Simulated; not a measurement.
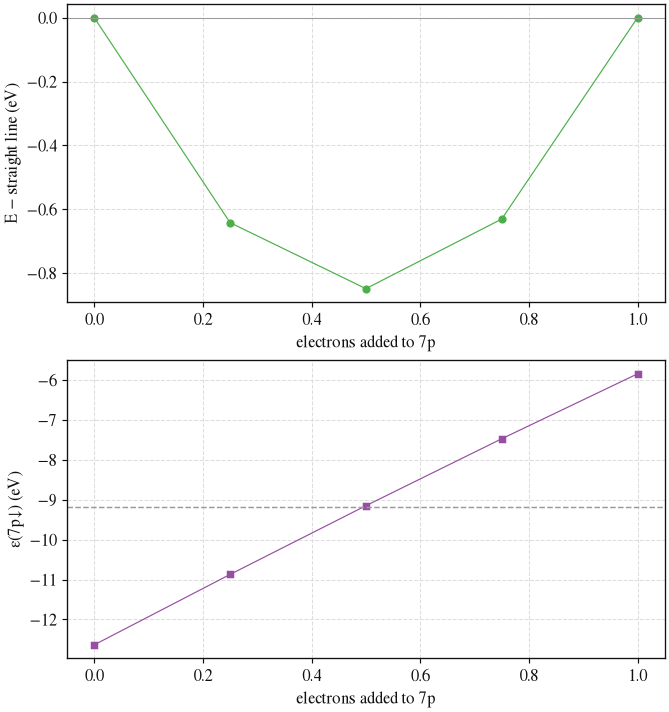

The calculation used the in-house radial solver at this level: scalar-relativistic Kohn-Sham, PBE, spin-polarised, spherical densities, point nucleus. The occupation of the 7p shell is varied from Ts⁺ ([Rn] 5f14 6d10 7s2 7p4 (high spin)) to Ts ([Rn] 5f14 6d10 7s2 7p5 (high spin)), with spherical fractional occupations. The plot shows the total energy less the straight line between the end points, and the eigenvalue of 7p↓ (the dashed line is minus the energy to take the whole electron out).

### What does the shape say about the method?

The curve is convex (below the straight line), with the largest deviation among the points computed, −0.85 eV, at 0.5. The end points differ by 9.17 eV, the energy to take the electron out. The eigenvalue, which is the slope of the energy (Janak's theorem), moves from −12.6 eV at 0 to −5.85 eV at 1; for a straight line it would stay constant, and a parabola would sag by an eighth of this change, scaled to a whole electron, 0.85 eV. Convexity is the mark of the delocalisation error, which puts fractional charges too low; for p, d and f shells the spherical spreading of the fraction adds to it.

Timing: 5 timed runs behind this needed 0.53 to 0.57 s of wall time each (median 0.55 s), on one thread (processor not recorded).
